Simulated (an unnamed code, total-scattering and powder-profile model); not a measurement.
# The PDF of MgFe2Sn2

Space group I4/mmm (no. 139), a = 3.7840 Å, c = 12.8399 Å.

| site | atom | x | y | z |
| --- | --- | --- | --- | --- |
| 4e | Sn | 1/2 | 1/2 | 0.1127 |
| 4d | Fe | 1/2 | 0 | 1/4 |
| 2a | Mg | 0 | 0 | 0 |

The structure is made up (other elements in a known structure type) and was relaxed with DFT (PBEsol) in that symmetry; it need not be stable.

Simulated PDF in the usual small-box form: Gaussian pair peaks weighted by bi bj/⟨b⟩² (atomic numbers for X-rays), the baseline −4πρ₀r, resolution damping and a Fourier cut at Qmax. Settings: X-ray weights (bi = Z), Uiso Sn 0.0067, Fe 0.0088, Mg 0.0119 Å², Qmax 25 Å⁻¹, Qdamp 0.02 Å⁻¹, Qbroad 0.017 Å⁻¹, δ₂ 1 Å², r up to 15.0 Å.

Q: Where are the maxima of G(r), and which pairs make the first ones?

| maximum (Å) | G (Å⁻²) | heaviest pairs near it |
| --- | --- | --- |
| 2.60 | 4.4 | Sn–Fe 2.586 Å, 4 per Sn on average; Fe–Fe 2.676 Å, 4 per Fe on average |
| 3.78 | 2.5 | Sn–Sn 3.784 Å, 4 per Sn on average; Fe–Fe 3.784 Å, 4 per Fe on average; Fe–Mg 3.726 Å, 4 per Fe on average |

Weights bi bj/⟨b⟩² an atom pair: Sn–Sn 2.32, Sn–Fe 1.21, Sn–Mg 0.56, Fe–Fe 0.63, Fe–Mg 0.29, Mg–Mg 0.13.

Further pairs under 3.3 Å, not among the heaviest above: Sn–Sn 2.895 Å, 1 per Sn; Sn–Mg 3.042 Å, 4 per Sn.

Maxima of clear prominence from the shortest distance on, r in Å (G in Å⁻²): 2.60 (4.4), 3.78 (2.5), 4.56 (4.3), 5.33 (0.4), 6.18 (3.1), 6.97 (6.4), 7.46 (-0.8), 8.39 (2.3), 8.80 (4.8), 9.68 (1.1), 10.60 (2.5), 11.21 (1.9), 11.61 (4.4), 12.41 (1.8), 12.94 (2.4), 13.47 (2.0), 13.90 (0.8), 14.87 (4.4).

r in Å, G in Å⁻²: 0.90 -0.6, 1.00 -0.7, 1.10 -0.8, 1.20 -0.8, 1.30 -0.9, 1.40 -1.0, 1.50 -1.0, 1.60 -1.1, 1.70 -1.1, 1.80 -1.2, 1.90 -1.3, 2.00 -1.4, 2.10 -1.5, 2.20 -1.5, 2.30 -1.3, 2.40 -0.1, 2.50 2.7, 2.60 4.4, 2.70 2.8, 2.80 0.8, 2.90 0.5, 3.00 0.5, 3.10 -0.3, 3.20 -1.3, 3.30 -2.0, 3.40 -2.2, 3.50 -2.0, 3.60 -0.8, 3.70 1.6, 3.80 2.3, 3.90 0.3, 4.00 -1.9, 4.10 -2.6, 4.20 -2.4, 4.30 -1.0, 4.40 1.7, 4.50 3.9, 4.60 4.2, 4.70 2.9, 4.80 1.0, 4.90 -0.1, 5.00 -0.3, 5.10 -0.5, 5.20 -0.5, 5.30 0.3, 5.40 0.0, 5.50 -2.0, 5.60 -3.3, 5.70 -3.4, 5.80 -2.3, 5.90 -0.3, 6.00 1.7, 6.10 2.8, 6.20 3.0, 6.30 2.1, 6.40 -0.3, 6.50 -2.7, 6.60 -3.7, 6.70 -3.4, 6.80 -0.4, 6.90 4.7, 7.00 6.2, 7.10 2.5, 7.20 -0.8, 7.30 -1.4, 7.40 -0.9, 7.50 -0.9, 7.60 -1.8, 7.70 -3.2, 7.80 -3.6, 7.90 -2.1, 8.00 -0.1, 8.10 0.8, 8.20 1.1, 8.30 1.7, 8.40 2.2, 8.50 1.1, 8.60 0.4, 8.70 2.9, 8.80 4.8, 8.90 3.2, 9.00 1.2, 9.10 0.2, 9.20 -1.2, 9.30 -3.1, 9.40 -4.0, 9.50 -2.3, 9.60 0.3, 9.70 1.0, 9.80 -0.3, 9.90 -1.7, 10.00 -2.7, 10.10 -2.7, 10.20 -0.4, 10.30 1.6, 10.40 1.2, 10.50 1.6, 10.60 2.5, 10.70 0.9, 10.80 -2.5, 10.90 -3.8, 11.00 -1.9, 11.10 0.7, 11.20 1.9, 11.30 1.3, 11.40 0.5, 11.50 2.3, 11.60 4.4, 11.70 2.8, 11.80 -0.2

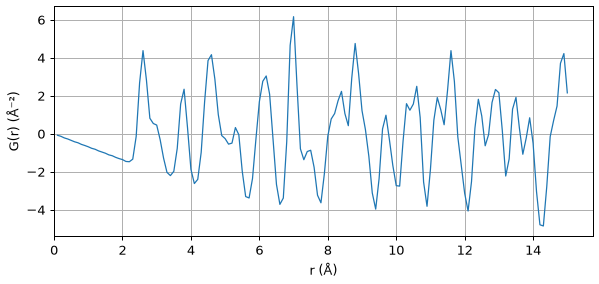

Partial contributions at the maxima (each with its share of the baseline):

```csv
r (Å),Sn-Sn,Sn-Fe,Sn-Mg,Fe-Fe,Fe-Mg,Mg-Mg
2.60,-0.6,4.4,-0.2,0.8,-0.1,0.0
3.80,2.5,-1.0,-0.2,0.6,0.5,0.1
4.60,0.7,4.2,-0.3,-0.3,-0.1,0.0
5.30,0.8,-1.2,-0.3,0.2,0.8,0.0
6.20,-0.3,1.6,2.0,-0.1,-0.2,0.0
7.00,4.9,1.5,-0.4,0.3,-0.2,0.1
7.50,-0.5,-1.2,-0.2,0.6,0.4,0.0
8.40,0.6,0.9,-0.3,0.8,0.3,0.0
8.80,6.1,-2.1,0.1,0.8,-0.2,0.1
9.70,-1.1,0.7,1.3,0.1,0.0,0.0
10.60,-0.7,2.7,-0.6,0.6,0.5,0.0
11.20,0.5,1.8,0.2,-0.4,-0.1,0.0
```

Cost of the run (unnamed code, cell relaxation, PBEsol, spin-polarised, MgFe2Sn2, 5 atoms, k-mesh 9×9×9, cutoff 420 eV): 3 min of wall time on 4 threads of Arm Neoverse V1, shared host.

[Logs are printed without paths, hosts, clocks, repeated set-up lines and the standing remarks that a program may print on its own settings, such as how far it seeks lower states.]

[A formula made up here can match a known compound.]
